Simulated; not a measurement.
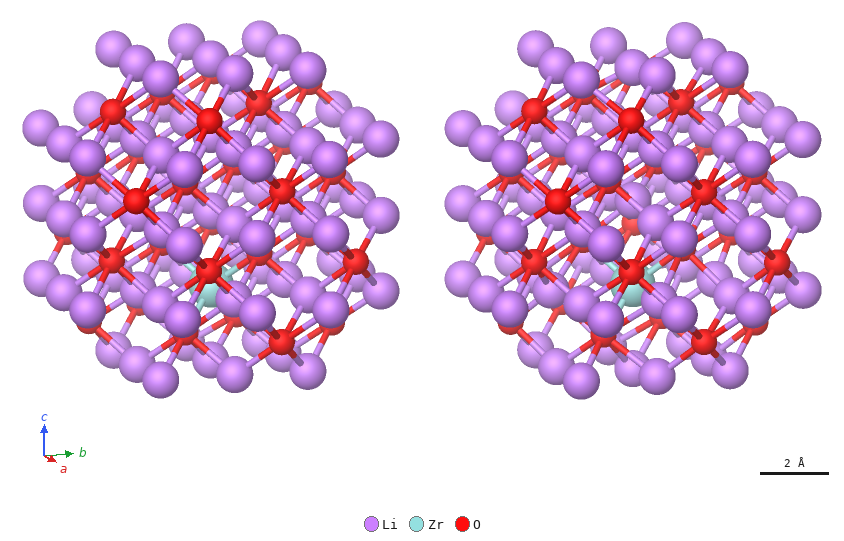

Two geometries of a defect cell of composition Li63ZrO32 (cell charge +2), drawn at one scale. One is the start of a relaxation, the other its converged end. Style: ball-and-stick. Shown: the atoms within 5.8 Å of the atom that moves most (axes of the cell of the calculation (origin shifted)), slightly off an axis.

These are results of DFT, PBEsol, PAW, plane waves, not measurements. Settings: plane-wave cutoff 420 eV; k-point mesh 1 × 1 × 1; mesh shifted by (0.25, 0.25, 0.25); collinear spin; atoms relaxed in a fixed cell; force threshold 0.03 eV/Å; at most 80 steps.

Which geometry has the lower energy?

The right one is the relaxed one. The atoms of the start lie slightly off their symmetric places, so part of the fall in energy undoes that. The largest move is that of a Li atom, 0.32 Å along +c. By element the largest moves are Li 0.32 Å, O 0.22 Å, Zr 0.04 Å. The cell stays as it was. Some distances before and after: Li–O 1.978 → 2.343 Å, Li–O 1.955 → 2.296 Å, Li–O 2.022 → 2.355 Å, Li–Li 2.328 → 2.021 Å. Bond angles that change, for instance: O–Li–O 107.5° → 122.4°, O–Li–O 108.7° → 122.5°, O–Zr–O 107.7° → 120.1°. After 7 geometry steps the energy has fallen by 3.102 eV per cell of the calculation. The largest force component goes from 2.8 to 0.011 eV/Å.

Limits of the set-up: the cell is charged, on a uniform background, and energies carry no finite-size correction.

Time and hardware: the PBEsol relaxation behind this (96 atoms in its input) needed 8.3 s of wall time on one NVIDIA GB200 GPU, with 8 threads of Arm Neoverse V2. Command: `dft run in.yaml --threads 8 --pin off --max-ram 118750MiB --runs-dir r --events-out ev --progress --plain --backend cuda --devices 0, --max-vram 170GiB`. The host was shared with other jobs. The program was a development build.
